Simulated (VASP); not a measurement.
Run report: HfBr2Cl2, geometry relaxation (part 1 of 5)

The run: geometry relaxation of HfBr2Cl2 (Fmmm, 5 atoms in the cell). Method and program: Kohn-Sham DFT of a periodic cell, PBE, VASP PAW PBE potentials, recommended, no spin polarisation (VASP 6.6.1).

The structure was made by swapping elements on the sites of another compound; it need not be a known phase. The run did not end well.

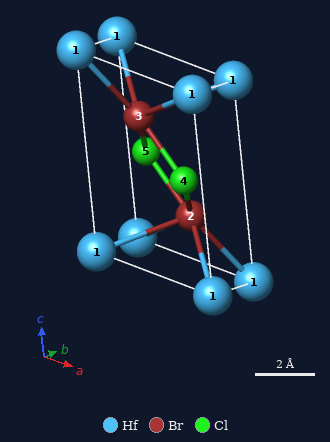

*The input geometry (ball-and-stick view of the reduced cell, seen slightly off an axis; atoms are numbered from 1 in the order of the input). An atom can appear more than once, as a periodic image.*

## INCAR
```
PREC = Normal
ENCUT = 520
EDIFF = 1E-4
ISMEAR = 0
SIGMA = 0.15
LREAL = F
LASPH = T
NELM = 60
ALGO = Fast
ISIF = 3
LWAVE = F
LCHARG = F
GGA = PE
IBRION = 2
NSW = 24
EDIFFG = -0.08
```

## KPOINTS
```
regular mesh
0
Gamma
  3 3 3
```

## POSCAR
```
HfBr2Cl2
1.0
    0.0000000000      3.1389535700      6.8146478200
    3.1071381200      0.0000000000      6.8146478200
    3.1071381200      3.1389535700      0.0000000000
Hf Br Cl
1 2 2
Direct
    0.0000000000      0.0000000000      0.0000000000
    0.3632000100      0.3632000100      0.6367999900
    0.6367999900      0.6367999900      0.3632000100
    0.7500000000      0.7500000000      0.7500000000
    0.2500000000      0.2500000000      0.2500000000
```

Run on 1 thread of Intel Xeon (Sapphire Rapids), 176 GiB of memory available, shared host.

Run as:
```bash
cat potpaw_PBE.64/Hf_pv/POTCAR potpaw_PBE.64/Br/POTCAR potpaw_PBE.64/Cl/POTCAR > POTCAR
mpirun -np 1 vasp_std > vasp.out
```

## OSZICAR
```
N       E                     dE             d eps       ncg     rms          rms(c)
DAV:   1     0.247041205568E+03    0.24704E+03   -0.18081E+04   376   0.144E+03
DAV:   2     0.815854895003E+01   -0.23888E+03   -0.23380E+03   506   0.284E+02
DAV:   3    -0.175290586925E+02   -0.25688E+02   -0.25080E+02   453   0.806E+01
DAV:   4    -0.181700771782E+02   -0.64102E+00   -0.63974E+00   462   0.148E+01
DAV:   5    -0.181837108710E+02   -0.13634E-01   -0.13625E-01   490   0.199E+00    0.185E+01
RMM:   6    -0.120721812843E+02    0.61115E+01   -0.16061E+01   402   0.129E+01    0.156E+01
RMM:   7    -0.116557090723E+02    0.41647E+00   -0.18989E+00   396   0.601E+00    0.101E+01
RMM:   8    -0.158017534137E+02   -0.41460E+01   -0.14148E+01   519   0.100E+01    0.153E+01
RMM:   9    -0.115019369819E+02    0.42998E+01   -0.18874E+00   415   0.497E+00    0.167E+00
RMM:  10    -0.115660249109E+02   -0.64088E-01   -0.57020E-01   480   0.191E+00    0.134E+00
RMM:  11    -0.115578842137E+02    0.81407E-02   -0.26833E-01   472   0.931E-01    0.582E-01
RMM:  12    -0.115654290818E+02   -0.75449E-02   -0.79076E-02   489   0.501E-01    0.439E-01
RMM:  13    -0.115727949830E+02   -0.73659E-02   -0.38908E-02   473   0.442E-01    0.279E-01
RMM:  14    -0.115737679883E+02   -0.97301E-03   -0.37080E-02   435   0.312E-01    0.153E-01
RMM:  15    -0.115751729782E+02   -0.14050E-02   -0.15325E-02   382   0.161E-01    0.151E-01
RMM:  16    -0.115757312137E+02   -0.55824E-03   -0.66902E-03   315   0.993E-02    0.144E-01
RMM:  17    -0.115759246667E+02   -0.19345E-03   -0.35803E-03   295   0.871E-02    0.977E-02
RMM:  18    -0.115760773365E+02   -0.15267E-03   -0.19975E-03   299   0.747E-02    0.458E-02
RMM:  19    -0.115761943825E+02   -0.11705E-03   -0.11826E-03   264   0.482E-02    0.236E-02
RMM:  20    -0.115762534274E+02   -0.59045E-04   -0.73087E-04   210   0.356E-02
   1 F= -.11576253E+02 E0= -.11550210E+02  d E =-.115763E+02
       N       E                     dE             d eps       ncg     rms          rms(c)
DAV:   1    -0.125756969848E+02   -0.99950E+00   -0.10330E+02   368   0.481E+01    0.629E+00
RMM:   2    -0.132281701929E+02   -0.65247E+00   -0.67413E+00   380   0.117E+01    0.659E+00
RMM:   3    -0.129853558029E+02    0.24281E+00   -0.10885E+00   398   0.554E+00    0.426E+00
RMM:   4    -0.128887983150E+02    0.96557E-01   -0.20237E-01   440   0.218E+00    0.341E+00
RMM:   5    -0.128798178480E+02    0.89805E-02   -0.21149E-01   435   0.156E+00    0.190E+00
RMM:   6    -0.128516524693E+02    0.28165E-01   -0.36950E-02   432   0.905E-01    0.495E-01
RMM:   7    -0.128504708303E+02    0.11816E-02   -0.14736E-02   489   0.421E-01    0.314E-01
RMM:   8    -0.128488014772E+02    0.16694E-02   -0.67853E-03   408   0.302E-01    0.133E-01
RMM:   9    -0.128491998997E+02   -0.39842E-03   -0.31924E-03   404   0.162E-01    0.905E-02
RMM:  10    -0.128491233402E+02    0.76560E-04   -0.87664E-04   283   0.780E-02
   2 F= -.12849123E+02 E0= -.12820125E+02  d E =-.127287E+01
       N       E                     dE             d eps       ncg     rms          rms(c)
DAV:   1    -0.129518961033E+02   -0.10270E+00   -0.12394E+02   368   0.518E+01    0.830E+00
RMM:   2    -0.138422390632E+02   -0.89034E+00   -0.77854E+00   371   0.125E+01    0.608E+00
RMM:   3    -0.137621321075E+02    0.80107E-01   -0.17351E+00   424   0.611E+00    0.502E+00
RMM:   4    -0.135056482124E+02    0.25648E+00   -0.20220E-01   414   0.236E+00    0.352E+00
RMM:   5    -0.135936447488E+02   -0.87997E-01   -0.38611E-01   455   0.191E+00    0.315E+00
RMM:   6    -0.134729087539E+02    0.12074E+00   -0.40029E-02   408   0.964E-01    0.124E+00
RMM:   7    -0.134948301846E+02   -0.21921E-01   -0.29861E-02   482   0.511E-01    0.143E+00
RMM:   8    -0.134693176898E+02    0.25512E-01   -0.16351E-02   411   0.414E-01    0.611E-01
RMM:   9    -0.134664603109E+02    0.28574E-02   -0.15424E-02   493   0.295E-01    0.172E-01
RMM:  10    -0.134670530706E+02   -0.59276E-03   -0.45069E-03   368   0.149E-01    0.177E-01
RMM:  11    -0.134673346943E+02   -0.28162E-03   -0.29060E-03   319   0.785E-02    0.172E-01
RMM:  12    -0.134672914170E+02    0.43277E-04   -0.15422E-03   295   0.653E-02    0.106E-01
RMM:  13    -0.134674072989E+02   -0.11588E-03   -0.12316E-03   325   0.675E-02    0.811E-02
RMM:  14    -0.134674590486E+02   -0.51750E-04   -0.60307E-04   248   0.412E-02
   3 F= -.13467459E+02 E0= -.13418245E+02  d E =-.189121E+01
       N       E                     dE             d eps       ncg     rms          rms(c)
DAV:   1    -0.198622348314E+02   -0.63948E+01   -0.24845E+02   368   0.900E+01    0.184E+01
RMM:   2    -0.191566939747E+02    0.70554E+00   -0.25155E+01   383   0.224E+01    0.795E+00
RMM:   3    -0.153630248144E+02    0.37937E+01   -0.24742E+00   370   0.927E+00    0.459E+00
RMM:   4    -0.158936556607E+02   -0.53063E+00   -0.49877E+00   440   0.852E+00    0.746E+00
RMM:   5    -0.149613289387E+02    0.93233E+00   -0.10823E+00   383   0.465E+00    0.298E+00
RMM:   6    -0.148624824913E+02    0.98846E-01   -0.17447E-01   392   0.243E+00    0.137E+00
RMM:   7    -0.149613746642E+02   -0.98892E-01   -0.20970E-01   426   0.175E+00    0.218E+00
RMM:   8    -0.148675234195E+02    0.93851E-01   -0.79823E-02   386   0.122E+00    0.463E-01
RMM:   9    -0.148702502189E+02   -0.27268E-02   -0.27194E-02   444   0.643E-01    0.284E-01
RMM:  10    -0.148686856497E+02    0.15646E-02   -0.67343E-03   416   0.342E-01    0.124E-01
RMM:  11    -0.148687978928E+02   -0.11224E-03   -0.32335E-03   382   0.161E-01    0.806E-02
RMM:  12    -0.148689606196E+02   -0.16273E-03   -0.14312E-03   273   0.921E-02    0.480E-02
RMM:  13    -0.148689897974E+02   -0.29178E-04   -0.61926E-04   249   0.580E-02
   4 F= -.14868990E+02 E0= -.14840528E+02  d E =-.140153E+01
       N       E                     dE             d eps       ncg     rms          rms(c)
DAV:   1    -0.463162538532E+02   -0.31447E+02   -0.31052E+03   368   0.365E+02    0.228E+02
RMM:   2    -0.163907329132E+02    0.29926E+02   -0.20306E+02   369   0.859E+01    0.516E+01
RMM:   3    -0.598089192831E+01    0.10410E+02   -0.38847E+01   373   0.365E+01    0.551E+01
RMM:   4    -0.544625832164E+01    0.53463E+00   -0.86339E+00   382   0.176E+01    0.437E+01
RMM:   5    -0.465390476157E+01    0.79235E+00   -0.74670E+00   385   0.157E+01    0.125E+01
RMM:   6    -0.437106956900E+01    0.28284E+00   -0.96043E-01   383   0.655E+00    0.807E+00
RMM:   7    -0.426928812116E+01    0.10178E+00   -0.46308E-01   389   0.384E+00    0.506E+00
RMM:   8    -0.427988057524E+01   -0.10592E-01   -0.40759E-01   386   0.281E+00    0.308E+00
RMM:   9    -0.423136518959E+01    0.48515E-01   -0.60831E-02   376   0.131E+00    0.148E+00
RMM:  10    -0.423089418663E+01    0.47100E-03   -0.32510E-02   380   0.896E-01    0.116E+00
RMM:  11    -0.422439371180E+01    0.65005E-02   -0.84078E-03   387   0.439E-01    0.241E-01
RMM:  12    -0.422488309626E+01   -0.48938E-03   -0.25073E-03   341   0.194E-01    0.378E-01
RMM:  13    -0.422452244149E+01    0.36065E-03   -0.87152E-04   294   0.136E-01    0.793E-02
RMM:  14    -0.422451666739E+01    0.57741E-05   -0.20038E-04   242   0.706E-02
   5 F= -.42245167E+01 E0= -.42037991E+01  d E =0.924294E+01
       N       E                     dE             d eps       ncg     rms          rms(c)
DAV:   1    -0.575294278629E+02   -0.53305E+02   -0.18385E+03   368   0.233E+02    0.961E+01
RMM:   2    -0.268299204591E+02    0.30700E+02   -0.14197E+02   377   0.708E+01    0.521E+01
RMM:   3    -0.182316317626E+02    0.85983E+01   -0.25967E+01   382   0.320E+01    0.332E+01
RMM:   4    -0.246304805538E+02   -0.63988E+01   -0.29355E+01   442   0.216E+01    0.242E+01
RMM:   5    -0.156836246104E+02    0.89469E+01   -0.71131E+00   380   0.121E+01    0.908E+00
RMM:   6    -0.152474996900E+02    0.43612E+00   -0.15759E+00   450   0.580E+00    0.362E+00
RMM:   7    -0.151099647756E+02    0.13753E+00   -0.47418E-01   448   0.265E+00    0.188E+00
RMM:   8    -0.150768759372E+02    0.33089E-01   -0.42018E-01   467   0.212E+00    0.101E+00
RMM:   9    -0.150780236718E+02   -0.11477E-02   -0.13242E-01   413   0.110E+00    0.723E-01
RMM:  10    -0.150853911401E+02   -0.73675E-02   -0.95795E-02   446   0.754E-01    0.579E-01
RMM:  11    -0.150887703951E+02   -0.33793E-02   -0.40199E-02   450   0.436E-01    0.188E-01
RMM:  12    -0.150895532529E+02   -0.78286E-03   -0.19855E-02   440   0.267E-01    0.160E-01
RMM:  13    -0.150906563341E+02   -0.11031E-02   -0.11845E-02   348   0.136E-01    0.168E-01
RMM:  14    -0.150913215169E+02   -0.66518E-03   -0.58535E-03   265   0.856E-02    0.223E-01
RMM:  15    -0.150911093702E+02    0.21215E-03   -0.18415E-03   245   0.798E-02    0.179E-01
RMM:  16    -0.150910398324E+02    0.69538E-04   -0.10243E-03   265   0.925E-02    0.130E-01
RMM:  17    -0.150910904933E+02   -0.50661E-04   -0.44200E-04   230   0.472E-02
   6 F= -.15091090E+02 E0= -.15063976E+02  d E =-.162363E+01
       N       E                     dE             d eps       ncg     rms          rms(c)
DAV:   1    -0.166377108028E+02   -0.15467E+01   -0.58721E+01   368   0.436E+01    0.104E+01
RMM:   2    -0.161648330249E+02    0.47288E+00   -0.49227E+00   376   0.108E+01    0.475E+00
RMM:   3    -0.154695231231E+02    0.69531E+00   -0.71931E-01   369   0.466E+00    0.251E+00
RMM:   4    -0.153543552324E+02    0.11517E+00   -0.31661E-01   376   0.302E+00    0.149E+00
RMM:   5    -0.153406471133E+02    0.13708E-01   -0.13518E-01   396   0.191E+00    0.859E-01
RMM:   6    -0.153427672527E+02   -0.21201E-02   -0.26213E-02   460   0.693E-01    0.397E-01
RMM:   7    -0.153435852999E+02   -0.81805E-03   -0.62575E-03   472   0.308E-01    0.273E-01
RMM:   8    -0.153435511554E+02    0.34145E-04   -0.19156E-03   363   0.172E-01    0.113E-01
RMM:   9    -0.153435929323E+02   -0.41777E-04   -0.62109E-04   265   0.964E-02
   7 F= -.15343593E+02 E0= -.15322976E+02  d E =-.187613E+01
       N       E                     dE             d eps       ncg     rms          rms(c)
DAV:   1    -0.160319908108E+02   -0.68844E+00   -0.18285E+01   368   0.247E+01    0.583E+00
RMM:   2    -0.159291368815E+02    0.10285E+00   -0.13321E+00   380   0.554E+00    0.259E+00
RMM:   3    -0.157095470095E+02    0.21959E+00   -0.15465E-01   370   0.226E+00    0.141E+00
RMM:   4    -0.156838138732E+02    0.25733E-01   -0.99106E-02   384   0.166E+00    0.863E-01
RMM:   5    -0.156778335310E+02    0.59803E-02   -0.30047E-02   402   0.845E-01    0.499E-01
RMM:   6    -0.156772405642E+02    0.59297E-03   -0.93006E-03   425   0.448E-01    0.280E-01
RMM:   7    -0.156774835902E+02   -0.24303E-03   -0.29731E-03   418   0.215E-01    0.112E-01
RMM:   8    -0.156775197054E+02   -0.36115E-04   -0.93811E-04   291   0.119E-01
   8 F= -.15677520E+02 E0= -.15660867E+02  d E =-.333927E+00
       N       E                     dE             d eps       ncg     rms          rms(c)
DAV:   1    -0.198849821499E+02   -0.42075E+01   -0.18570E+02   368   0.789E+01    0.227E+01
RMM:   2    -0.183107646269E+02    0.15742E+01   -0.13300E+01   372   0.180E+01    0.112E+01
RMM:   3    -0.163266250329E+02    0.19841E+01   -0.17754E+00   370   0.754E+00    0.464E+00
RMM:   4    -0.160966811703E+02    0.22994E+00   -0.62829E-01   375   0.442E+00    0.237E+00
RMM:   5    -0.160821143559E+02    0.14567E-01   -0.31062E-01   392   0.296E+00    0.133E+00
RMM:   6    -0.160893722571E+02   -0.72579E-02   -0.66959E-02   427   0.115E+00    0.734E-01
RMM:   7    -0.160902154899E+02   -0.84323E-03   -0.15501E-02   416   0.527E-01    0.553E-01
RMM:   8    -0.160889444508E+02    0.12710E-02   -0.59491E-03   401   0.275E-01    0.392E-01
RMM:   9    -0.160892724627E+02   -0.32801E-03   -0.21481E-03   364   0.196E-01    0.281E-01
RMM:  10    -0.160891401227E+02    0.13234E-03   -0.99887E-04   264   0.105E-01    0.865E-02
RMM:  11    -0.160891216468E+02    0.18476E-04   -0.33728E-04   227   0.537E-02
   9 F= -.16089122E+02 E0= -.16058685E+02  d E =-.745529E+00
       N       E                     dE             d eps       ncg     rms          rms(c)
DAV:   1    -0.171912988196E+02   -0.11022E+01   -0.18394E+01   396   0.248E+01    0.394E+00
RMM:   2    -0.170229277826E+02    0.16837E+00   -0.71284E-01   368   0.434E+00    0.440E+00
RMM:   3    -0.168460974204E+02    0.17683E+00   -0.11584E-01   370   0.194E+00    0.136E+00
RMM:   4    -0.167904471015E+02    0.55650E-01   -0.13845E-01   374   0.175E+00    0.780E-01
RMM:   5    -0.167876426901E+02    0.28044E-02   -0.35287E-02   391   0.978E-01    0.407E-01
RMM:   6    -0.167890913692E+02   -0.14487E-02   -0.87756E-03   408   0.429E-01    0.525E-01
RMM:   7    -0.167886864803E+02    0.40489E-03   -0.23990E-03   362   0.236E-01    0.337E-01
RMM:   8    -0.167880123333E+02    0.67415E-03   -0.70979E-04   303   0.124E-01    0.892E-02
RMM:   9    -0.167880047419E+02    0.75914E-05   -0.18006E-04   234   0.584E-02
  10 F= -.16788005E+02 E0= -.16753665E+02  d E =-.698883E+00
       N       E                     dE             d eps       ncg     rms          rms(c)
DAV:   1    -0.204786308022E+02   -0.36906E+01   -0.11988E+02   368   0.626E+01    0.114E+01
RMM:   2    -0.186399737427E+02    0.18387E+01   -0.47199E+00   369   0.112E+01    0.815E+00
RMM:   3    -0.180677306531E+02    0.57224E+00   -0.92929E-01   371   0.534E+00    0.437E+00
RMM:   4    -0.176529846973E+02    0.41475E+00   -0.72391E-01   373   0.378E+00    0.246E+00
RMM:   5    -0.176192379152E+02    0.33747E-01   -0.16825E-01   395   0.205E+00    0.220E+00
RMM:   6    -0.176163583757E+02    0.28795E-02   -0.75307E-02   373   0.149E+00    0.158E+00
RMM:   7    -0.176509926496E+02   -0.34634E-01   -0.45275E-02   380   0.894E-01    0.317E+00
RMM:   8    -0.176045135532E+02    0.46479E-01   -0.14345E-02   370   0.615E-01    0.331E-01
RMM:   9    -0.176068572537E+02   -0.23437E-02   -0.49034E-03   355   0.318E-01    0.756E-01
RMM:  10    -0.176042618276E+02    0.25954E-02   -0.97830E-04   307   0.139E-01    0.285E-01
RMM:  11    -0.176038847833E+02    0.37704E-03   -0.62989E-04   301   0.118E-01    0.169E-01
RMM:  12    -0.176037725022E+02    0.11228E-03   -0.18273E-04   226   0.624E-02    0.227E-02
RMM:  13    -0.176037772277E+02   -0.47254E-05   -0.41223E-05   175   0.301E-02
  11 F= -.17603777E+02 E0= -.17567394E+02  d E =-.151466E+01
       N       E                     dE             d eps       ncg     rms          rms(c)
DAV:   1    -0.176785843821E+02   -0.74812E-01   -0.31456E+00   410   0.102E+01    0.189E+00
RMM:   2    -0.176446053143E+02    0.33979E-01   -0.95758E-02   368   0.166E+00    0.234E+00
RMM:   3    -0.176332119566E+02    0.11393E-01   -0.15743E-02   369   0.724E-01    0.126E+00
RMM:   4    -0.176151015559E+02    0.18110E-01   -0.23628E-02   378   0.686E-01    0.401E-01
RMM:   5    -0.176135098234E+02    0.15917E-02   -0.51074E-03   378   0.392E-01    0.328E-01
RMM:   6    -0.176132076792E+02    0.30214E-03   -0.18363E-03   360   0.239E-01    0.205E-01
RMM:   7    -0.176131282773E+02    0.79402E-04   -0.40061E-04   267   0.111E-01
  12 F= -.17613128E+02 E0= -.17576667E+02  d E =-.152401E+01
       N       E                     dE             d eps       ncg     rms          rms(c)
DAV:   1    -0.181825535816E+02   -0.56935E+00   -0.64661E+00   368   0.148E+01    0.662E+00
RMM:   2    -0.184513708812E+02   -0.26882E+00   -0.10340E+00   378   0.470E+00    0.547E+00
RMM:   3    -0.179177516855E+02    0.53362E+00   -0.16128E-01   368   0.222E+00    0.308E+00
RMM:   4    -0.184287390663E+02   -0.51099E+00   -0.63781E-01   424   0.302E+00    0.593E+00
RMM:   5    -0.179109462893E+02    0.51779E+00   -0.16431E-01   377   0.182E+00    0.332E+00
RMM:   6    -0.178575386884E+02    0.53408E-01   -0.95703E-02   382   0.107E+00    0.141E+00
RMM:   7    -0.178659103115E+02   -0.83716E-02   -0.14257E-02   411   0.508E-01    0.183E+00
RMM:   8    -0.178542716257E+02    0.11639E-01   -0.62531E-03   354   0.324E-01    0.743E-01
RMM:   9    -0.178511434053E+02    0.31282E-02   -0.67120E-04   305   0.180E-01    0.228E-01
RMM:  10    -0.178505656954E+02    0.57771E-03   -0.74772E-04   306   0.139E-01    0.129E-01
RMM:  11    -0.178514119389E+02   -0.84624E-03   -0.35324E-04   250   0.943E-02    0.396E-01
RMM:  12    -0.178507720165E+02    0.63992E-03   -0.93447E-05   201   0.594E-02    0.215E-01
RMM:  13    -0.178505459195E+02    0.22610E-03   -0.49410E-05   184   0.334E-02    0.437E-02
RMM:  14    -0.178505471433E+02   -0.12238E-05   -0.24455E-05   158   0.239E-02
```

Time and hardware: the PBE cell relaxation behind this (5 atoms in its input) lasted 6 min of wall time on one MPI rank of Intel Xeon Platinum 8488C (Sapphire Rapids). The machine was shared with other jobs.
